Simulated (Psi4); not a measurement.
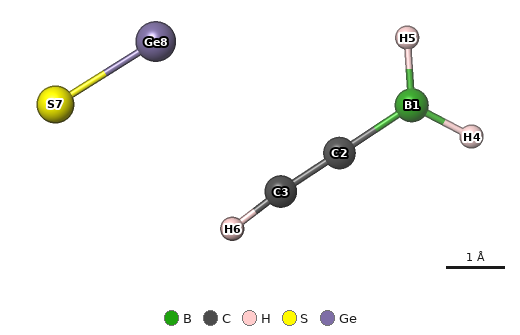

Figure 1. The structure (ball-and-stick view, seen on its broad side; atoms are numbered from 1 in the order of the input). Sticks mark near contacts. Bond lengths as drawn: B–C 1.50 Å, B–H 1.17 Å, C–C 1.21 Å, C–H 1.06 Å and Ge–S 2.04 Å.

Interaction calculation of C2H3BGeS (part 1 of 2)

System: C2H3BGeS, SMILES BC#C.[S+]#[Ge-].
Method: SVWN-RPA/cc-pVDZ, RKS (Psi4 1.11).

The geometry comes from this level: GFN2-xTB.

## The input (job.inp)
```
memory 1.6 GB

molecule {
  0 1
  B     -1.482430     1.057440    -0.711560
  C     -0.661290    -0.166690    -0.439790
  C     -0.009180    -1.157590    -0.192070
  H     -2.519420     0.943230    -1.237640
  H     -1.084610     2.105390    -0.376040
  H      0.502130    -2.063610    -0.009330
  --
  0 1
  S      3.578120    -1.237390     1.928410
  Ge     2.457060     0.412570     1.478570
  symmetry c1
  no_reorient
  no_com
}

set {
  basis cc-pVDZ
  df_basis_scf def2-universal-jkfit
}

result = energy("svwn", bsse_type='vmfc')
```

Run on 1 thread of AMD EPYC (Zen 4), 24 GiB of memory available, shared host.

Launched with:
```bash
psi4 -i job.inp -o job.out -n 1
```

## What the program printed
```
Psi4 1.11 release

  //>>>>>>>>>>>>>>>>>>>>>>>>>>>>>>>>>>>//
  //   ManyBody Setup: N-Body Levels 2 //
  //<<<<<<<<<<<<<<<<<<<<<<<<<<<<<<<<<<<//

    Model chemistry "(auto)" (§A):          5
        Number of 1-body computations:      4 (nocp: 2, cp: 2, vmfc_compute: 4)
        Number of 2-body computations:      1 (nocp: 1, cp: 1, vmfc_compute: 1)

    -----------------------------------------------------------------------
                               Psi4 1.11 release

    h
    h
    h

    -----------------------------------------------------------------------

    Memory:     1.5 GiB
    Threads:    1
                ecpint, einsums, f̶o̶r̶t̶e̶, gauxc, gcp, g̶d̶m̶a̶, geometric, g̶p̶u̶_̶d̶f̶c̶c̶,
                i̶n̶t̶e̶g̶r̶a̶t̶o̶r̶x̶x̶, i̶p̶i̶, libefp, m̶d̶i̶, m̶p̶2̶d̶, m̶r̶c̶c̶, ooo,
                o̶p̶e̶n̶f̶e̶r̶m̶i̶o̶n̶p̶s̶i̶4̶, pcmsolver, p̶s̶i̶4̶f̶o̶c̶k̶c̶i̶, p̶s̶i̶x̶a̶s̶,
                p̶y̶e̶i̶n̶s̶u̶m̶s̶, r̶e̶s̶p̶, s̶i̶m̶i̶n̶t̶, s̶n̶s̶m̶p̶2̶,
                v̶2̶r̶d̶m̶_̶c̶a̶s̶s̶c̶f̶

   => Loading Basis Set <=

    Name: CC-PVDZ
    Role: ORBITAL
    Keyword: BASIS

         ---------------------------------------------------------
                                   SCF
                              RKS Reference
                        1 Threads,   1525 MiB Core
         ---------------------------------------------------------

  ==> Geometry <==

    Molecular point group: c1
    Full point group: C1

    Geometry (in Bohr), charge = 0, multiplicity = 1:

       Center              X                  Y                   Z               Mass
    ------------   -----------------  -----------------  -----------------  -----------------
         B           -2.801386700162     1.998271994104    -1.344653521831    11.009305360000
         C           -1.249656989504    -0.314998447853    -0.831082652715    12.000000000000
         C           -0.017347685832    -2.187528065569    -0.362959696917    12.000000000000
         H           -4.761013795001     1.782446373316    -2.338800641912     1.007825032230
         H           -2.049615852933     3.978610487278    -0.710612612217     1.007825032230
         H            0.948888179376    -3.899657729756    -0.017631144751     1.007825032230

  Running in c1 symmetry.

  Rotational constants: A =      0.82697  B =      0.25810  C =      0.19678 [cm^-1]
  Rotational constants: A =  24792.02786  B =   7737.59827  C =   5899.29929 [MHz]
  Nuclear repulsion =   46.898243824965739

  Charge       = 0
  Multiplicity = 1
  Electrons    = 20
  Nalpha       = 10
  Nbeta        = 10

  ==> Algorithm <==

  SCF Algorithm Type is DF.
  DIIS enabled.
  MOM disabled.
  Fractional occupation disabled.
  Guess Type is SAD.
  Energy threshold   = 1.00e-06
  Density threshold  = 1.00e-06
  Integral threshold = 1.00e-12

  ==> Primary Basis <==

  Basis Set: CC-PVDZ
    Blend: CC-PVDZ
    Number of shells: 27
    Number of basis functions: 57
    Number of Cartesian functions: 60
    Spherical Harmonics?: true
    Max angular momentum: 2

  ==> DFT Potential <==

   => LibXC <=

    Version 7.1.2

   => Composite Functional: SVWN <=

    Slater exchange
    Vosko, Wilk & Nusair (VWN5_RPA)

    Deriv               =              1
    GGA                 =          FALSE
    Meta                =          FALSE

    Exchange Hybrid     =          FALSE
    MP2 Hybrid          =          FALSE

   => Exchange Functionals <=

    1.0000         XC_LDA_X

   => Correlation Functionals <=

    1.0000   XC_LDA_C_VWN_RPA

   => LibXC Density Thresholds  <==

    XC_LDA_C_VWN_RPA:  1.00E-15
    XC_LDA_X:  1.00E-15

   => Molecular Quadrature <=

    Radial Scheme          =       TREUTLER
    Pruning Scheme         =           NONE
    Nuclear Scheme         =       TREUTLER

    Blocking Scheme        =         OCTREE
    BS radius alpha        =              1
    Pruning alpha          =              1
    Radial Points          =             75
    Spherical Points       =            302
    Total Points           =         130262
    Total Blocks           =           1045
    Max Points             =            255
    Max Functions          =             57
    Weights Tolerance      =       1.00E-15

   => Loading Basis Set <=

    Name: DEF2-UNIVERSAL-JKFIT
    Role: JKFIT
    Keyword: DF_BASIS_SCF

  ==> Integral Setup <==

  DFHelper Memory: AOs need 0.008 GiB; user supplied 1.068 GiB.
  SCF_SUBTYPE=INCORE selected. In-core MEM_DF algorithm will be used.
  Using in-core AOs.

  ==> MemDFJK: Density-Fitted J/K Matrices <==

    J tasked:                   Yes
    K tasked:                    No
    wK tasked:                   No
    Memory [MiB]:              1093
    Algorithm:                 Core
    Schwarz Cutoff:           1E-12
    Mask sparsity (%):       0.0000
    Fitting Condition:        1E-10

   => Auxiliary Basis Set <=

  Basis Set: DEF2-UNIVERSAL-JKFIT
    Blend: DEF2-UNIVERSAL-JKFIT
    Number of shells: 93
    Number of basis functions: 279
    Number of Cartesian functions: 327
    Spherical Harmonics?: true
    Max angular momentum: 4

  Cached 100.0% of DFT collocation blocks in 0.050 [GiB].

  Minimum eigenvalue in the overlap matrix is 6.7085445993E-04.
  Reciprocal condition number of the overlap matrix is 1.5516987501E-04.
    Using symmetric orthogonalization.

  ==> Pre-Iterations <==

  SCF Guess: Superposition of Atomic Densities via on-the-fly atomic UHF (no occupation information).

   -------------------------
    Irrep   Nso     Nmo
   -------------------------
     A         57      57
   -------------------------
    Total      57      57
   -------------------------

  ==> Iterations <==

                           Total Energy        Delta E     RMS |[F,P]|

   @DF-RKS iter SAD:  -101.49535312824756   -1.01495e+02   0.00000e+00
   @DF-RKS iter   1:  -101.85925024417331   -3.63897e-01   1.07328e-02 DIIS/ADIIS
   @DF-RKS iter   2:  -101.62628933437790    2.32961e-01   1.52445e-02 DIIS/ADIIS
   @DF-RKS iter   3:  -102.06049918212265   -4.34210e-01   5.73625e-03 DIIS/ADIIS
   @DF-RKS iter   4:  -102.10832163967952   -4.78225e-02   2.62706e-03 DIIS/ADIIS
   @DF-RKS iter   5:  -102.12062024870752   -1.22986e-02   6.76677e-04 DIIS/ADIIS
   @DF-RKS iter   6:  -102.12170837858746   -1.08813e-03   1.07810e-04 DIIS/ADIIS
   @DF-RKS iter   7:  -102.12173475193406   -2.63733e-05   1.27271e-05 DIIS
   @DF-RKS iter   8:  -102.12173510034840   -3.48414e-07   1.68217e-06 DIIS
   @DF-RKS iter   9:  -102.12173510778214   -7.43374e-09   1.43770e-07 DIIS
  Energy and wave function converged.

  ==> Post-Iterations <==

   Electrons on quadrature grid:
      Ntotal   =   20.0000014779 ; deviation = 1.478e-06

    Orbital Energies [Eh]
    ---------------------

    Doubly Occupied:

       1A     -9.828865     2A     -9.807300     3A     -6.457937
       4A     -0.706944     5A     -0.544636     6A     -0.486423
       7A     -0.370697     8A     -0.351167     9A     -0.305553
      10A     -0.269094

    Virtual:

      11A     -0.146036    12A     -0.025300    13A      0.024098
      14A      0.049136    15A      0.092676    16A      0.115197
      17A      0.189517    18A      0.207127    19A      0.234861
      20A      0.256437    21A      0.273629    22A      0.298845
      23A      0.415767    24A      0.454839    25A      0.543656
      26A      0.562372    27A      0.564570    28A      0.573031
      29A      0.634092    30A      0.676390    31A      0.724076
      32A      0.736934    33A      0.830945    34A      0.873378
      35A      0.949657    36A      1.010415    37A      1.015310
      38A      1.067451    39A      1.145464    40A      1.157760
      41A      1.172000    42A      1.304154    43A      1.327923
      44A      1.389156    45A      1.442373    46A      1.490674
      47A      1.589121    48A      1.700886    49A      1.822184
      50A      1.935041    51A      1.990849    52A      2.184468
      53A      2.198240    54A      2.294854    55A      2.486422
      56A      2.514421    57A      3.067579

    Final Occupation by Irrep:
              A
    DOCC [    10 ]
    NA   [    10 ]
    NB   [    10 ]

  @DF-RKS Final Energy:  -102.12173510778214

   => Energetics <=

    Nuclear Repulsion Energy =             46.8982438249657392
    One-Electron Energy =                -229.2272323885316041
    Two-Electron Energy =                  95.4774300732361354
    DFT Exchange-Correlation Energy =     -15.2701766174523996
    Empirical Dispersion Energy =           0.0000000000000000
    VV10 Nonlocal Energy =                  0.0000000000000000
    Total Energy =                       -102.1217351077821434

Computation Completed

Properties will be evaluated at   0.000000,   0.000000,   0.000000 [a0]

Properties computed using the SCF density matrix

 Multipole Moments:

 ------------------------------------------------------------------------------------
     Multipole            Electronic (a.u.)      Nuclear  (a.u.)        Total (a.u.)
 ------------------------------------------------------------------------------------

 L = 1.  Multiply by 2.5417464519 to convert [e a0] to [Debye]
 Dipole X            :         27.6721196          -27.4707030            0.2014166
 Dipole Y            :          2.8002536           -3.1624000           -0.3621464
 Dipole Z            :         17.0219475          -16.9545661            0.0673814
 Magnitude           :                                                    0.4198320

 ------------------------------------------------------------------------------------

	total time  =          2 seconds =       0.03 minutes

    Psi4 run time: 0:00:01.97

    -----------------------------------------------------------------------
                               Psi4 1.11 release

    h
    h
    h

    -----------------------------------------------------------------------

    Memory:     1.5 GiB
    Threads:    1
                ecpint, einsums, f̶o̶r̶t̶e̶, gauxc, gcp, g̶d̶m̶a̶, geometric, g̶p̶u̶_̶d̶f̶c̶c̶,
                i̶n̶t̶e̶g̶r̶a̶t̶o̶r̶x̶x̶, i̶p̶i̶, libefp, m̶d̶i̶, m̶p̶2̶d̶, m̶r̶c̶c̶, ooo,
                o̶p̶e̶n̶f̶e̶r̶m̶i̶o̶n̶p̶s̶i̶4̶, pcmsolver, p̶s̶i̶4̶f̶o̶c̶k̶c̶i̶, p̶s̶i̶x̶a̶s̶,
                p̶y̶e̶i̶n̶s̶u̶m̶s̶, r̶e̶s̶p̶, s̶i̶m̶i̶n̶t̶, s̶n̶s̶m̶p̶2̶,
                v̶2̶r̶d̶m̶_̶c̶a̶s̶s̶c̶f̶

  ==> Geometry <==

    Molecular point group: c1
    Full point group: C1

    Geometry (in Bohr), charge = 0, multiplicity = 1:

       Center              X                  Y                   Z               Mass
    ------------   -----------------  -----------------  -----------------  -----------------
         S            6.761666844023    -2.338328210380     3.644166757594    31.972071174400
         GE           4.643170473817     0.779644307580     2.794092357318    73.921177761000

  Running in c1 symmetry.

  Rotational constants: A =      0.29478  B =      0.01478  C =      0.01408 [cm^-1]
  Rotational constants: A =   8837.14741  B =    443.13684  C =    421.97690 [MHz]
  Nuclear repulsion =  132.496701453554493

  Charge       = 0
  Multiplicity = 1
  Electrons    = 48
  Nalpha       = 24
  Nbeta        = 24

  ==> Primary Basis <==

  Basis Set: CC-PVDZ
    Blend: CC-PVDZ
    Number of shells: 19
    Number of basis functions: 45
    Number of Cartesian functions: 48
    Spherical Harmonics?: true
    Max angular momentum: 2

   => Molecular Quadrature <=

    Radial Scheme          =       TREUTLER
    Pruning Scheme         =           NONE
    Nuclear Scheme         =       TREUTLER

    Blocking Scheme        =         OCTREE
    BS radius alpha        =              1
    Pruning alpha          =              1
    Radial Points          =             75
    Spherical Points       =            302
    Total Points           =          41372
    Total Blocks           =            387
    Max Points             =            253
    Max Functions          =             45
    Weights Tolerance      =       1.00E-15

  ==> Integral Setup <==

  DFHelper Memory: AOs need 0.008 GiB; user supplied 1.105 GiB.
  SCF_SUBTYPE=INCORE selected. In-core MEM_DF algorithm will be used.
  Using in-core AOs.

  ==> MemDFJK: Density-Fitted J/K Matrices <==

    J tasked:                   Yes
    K tasked:                    No
    wK tasked:                   No
    Memory [MiB]:              1131
    Algorithm:                 Core
    Schwarz Cutoff:           1E-12
    Mask sparsity (%):       0.0000
    Fitting Condition:        1E-10

   => Auxiliary Basis Set <=

  Basis Set: DEF2-UNIVERSAL-JKFIT
    Blend: DEF2-UNIVERSAL-JKFIT
    Number of shells: 98
    Number of basis functions: 394
    Number of Cartesian functions: 526
    Spherical Harmonics?: true
    Max angular momentum: 5

  Cached 100.0% of DFT collocation blocks in 0.013 [GiB].

  Minimum eigenvalue in the overlap matrix is 1.8278463342E-02.
  Reciprocal condition number of the overlap matrix is 6.2212390628E-03.
    Using symmetric orthogonalization.

  ==> Pre-Iterations <==

  SCF Guess: Superposition of Atomic Densities via on-the-fly atomic UHF (no occupation information).

   -------------------------
    Irrep   Nso     Nmo
   -------------------------
     A         45      45
   -------------------------
    Total      45      45
   -------------------------

  ==> Iterations <==

                           Total Energy        Delta E     RMS |[F,P]|

   @DF-RKS iter SAD: -2468.14988630524340   -2.46815e+03   0.00000e+00
   @DF-RKS iter   1: -2470.90612452080677   -2.75624e+00   2.55532e-02 DIIS/ADIIS
   @DF-RKS iter   2: -2470.15365606910291    7.52468e-01   3.94690e-02 DIIS/ADIIS
   @DF-RKS iter   3: -2471.66994489676927   -1.51629e+00   3.77597e-03 DIIS/ADIIS
   @DF-RKS iter   4: -2471.63110002439180    3.88449e-02   5.78282e-03 DIIS/ADIIS
   @DF-RKS iter   5: -2471.68173120797883   -5.06312e-02   1.68681e-03 DIIS/ADIIS
   @DF-RKS iter   6: -2471.68657326481662   -4.84206e-03   2.54665e-05 DIIS
   @DF-RKS iter   7: -2471.68657335642820   -9.16116e-08   2.86931e-05 DIIS
   @DF-RKS iter   8: -2471.68657471732513   -1.36090e-06   7.88991e-06 DIIS
   @DF-RKS iter   9: -2471.68657482556137   -1.08236e-07   1.04370e-06 DIIS
   @DF-RKS iter  10: -2471.68657482728213   -1.72076e-09   1.50049e-07 DIIS
  Energy and wave function converged.

  ==> Post-Iterations <==

   Electrons on quadrature grid:
      Ntotal   =   48.0000037837 ; deviation = 3.784e-06

    Final Occupation by Irrep:
              A
    DOCC [    24 ]
    NA   [    24 ]
    NB   [    24 ]

  @DF-RKS Final Energy: -2471.68657482728213

   => Energetics <=

    Nuclear Repulsion Energy =            132.4967014535544934
    One-Electron Energy =               -3707.6075288395459211
    Two-Electron Energy =                1204.5244973386011225
    DFT Exchange-Correlation Energy =    -101.1002447798917530
    Empirical Dispersion Energy =           0.0000000000000000
    VV10 Nonlocal Energy =                  0.0000000000000000
    Total Energy =                      -2471.6865748272821293

Computation Completed

Properties will be evaluated at   0.000000,   0.000000,   0.000000 [a0]

Properties computed using the SCF density matrix

 Multipole Moments:

 ------------------------------------------------------------------------------------
     Multipole            Electronic (a.u.)      Nuclear  (a.u.)        Total (a.u.)
 ------------------------------------------------------------------------------------

 L = 1.  Multiply by 2.5417464519 to convert [e a0] to [Debye]
 Dipole X            :       -257.1746265          256.7681247           -0.4065018
 Dipole Y            :         13.0629171          -12.4646335            0.5982836
 Dipole Z            :       -147.8807377          147.7176236           -0.1631142
 Magnitude           :                                                    0.7414804

 ------------------------------------------------------------------------------------

	total time  =          1 seconds =       0.02 minutes

    Psi4 run time: 0:00:01.57

    -----------------------------------------------------------------------
                               Psi4 1.11 release

    h
    h
    h
```

The Psi4 run behind this (8 atoms in its input) took 21 s on one thread of AMD EPYC 9B14 (Zen 4). The machine was shared with other jobs, which can slow a run.
